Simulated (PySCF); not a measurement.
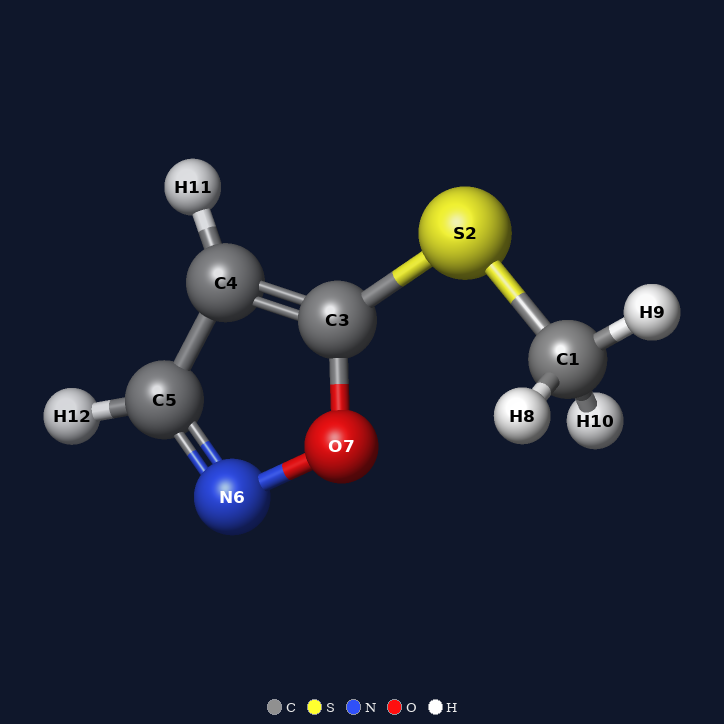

Computed geometry: PBE0-D3(BJ)/def2-SVP optimisation. No frequency run is at hand to confirm it as a minimum. Method: B3LYP/pcJ-1 indirect spin-spin coupling, non-relativistic, gas phase (PySCF 2.14.0). Isotopes: 13C, 1H, 15N, 17O, 33S.

Give the spin–spin coupling constants of these pairs, with the number of bonds between them: C5/N6, N6/O7, C3/N6, C4/N6, N6/H12, S2/N6, N6/H11.

| pair | bonds apart | J (Hz) |
| --- | --- | --- |
| C5, N6 | 1 | 4.7 |
| N6, O7 | 1 | −44.9 |
| C3, N6 | 2 | 3.2 |
| C4, N6 | 2 | 1.0 |
| N6, H12 | 2 | −16.6 |
| S2, N6 | 3 | 1.1 |
| N6, H11 | 3 | −1.2 |

The B3LYP/pcJ-1 indirect spin-spin coupling run behind this (12 atoms in its input) took 66 s (wall time) on one thread (processor not recorded).
